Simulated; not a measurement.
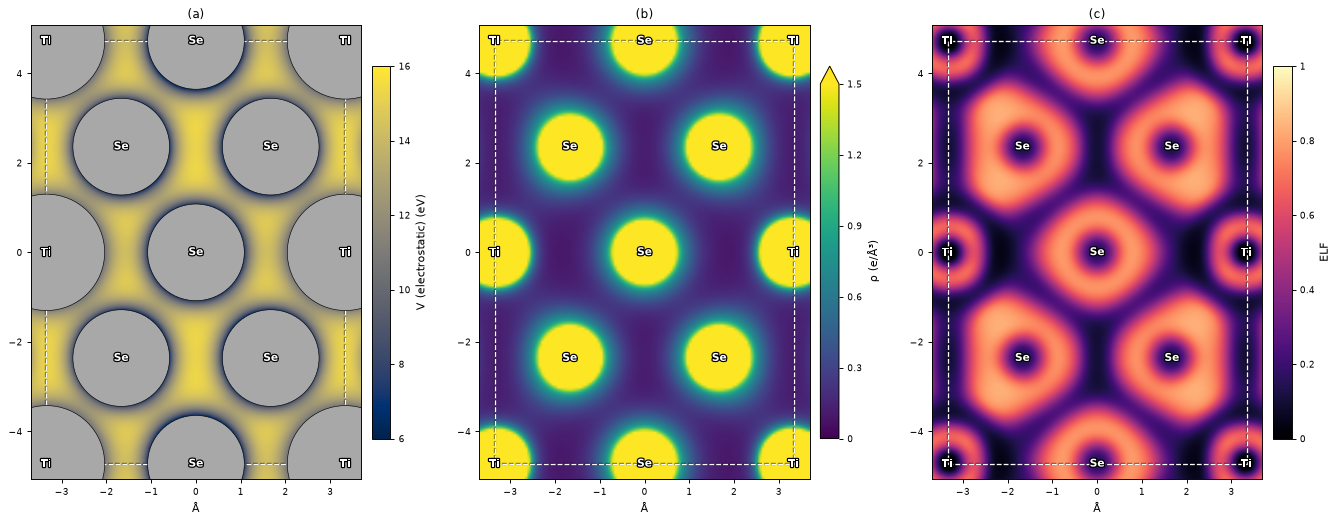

Figure 1: TiSe3. (a) electrostatic potential (local pseudopotential plus Hartree) felt by an electron; (b) valence electron density; (c) ELF on the (110) plane of the conventional cell. Grey discs cover the atomic cores in the potential map.

Space group Fm-3m; a structure generated by program, which may or may not match a known phase; computed without spin polarisation.

Level of theory: DFT PBE, scalar-relativistic, plane waves, PAW.

In a PAW calculation such maps are meaningful between the atoms, not at the nuclei.

Q: What do the fields say about this system?

A: The section cuts through Ti and Se sites. Ti–Se (2.89 Å): ρ at the midpoint is about 0.25 e/Å³, with its minimum of 0.23 e/Å³ about 1.3 Å from Ti; the ELF is about 0.60 at the midpoint. Ti–Se (3.34 Å): the density is about 0.11 e/Å³ at the midpoint, with its minimum of 0.1 e/Å³ about 1.4 Å from Ti; the ELF is about 0.20 at the midpoint: no shared electron pair shows on this line. Between the atoms the lowest density in this plane is 0.1 e/Å³. The features right at Ti lie inside the PAW spheres, where the map follows smoothed inner orbitals and isn't to be read closely. Outside the cores the potential energy rises away from the atoms and is highest about 1.7 Å from the nearest atoms; its zero is arbitrary.

The PBE cell relaxation behind this (4 atoms in its input) took 95 s of wall time on one thread of Intel Xeon at 2.5 GHz (Skylake/Cascade Lake), with a peak memory of 0.49 GiB. The command was `dft run input.yaml --threads 1 --pin off --max-ram 2560MiB --backend cpu --events-out ev --progress --plain --runs-dir out`. The host was shared with other jobs. The program was a development build.
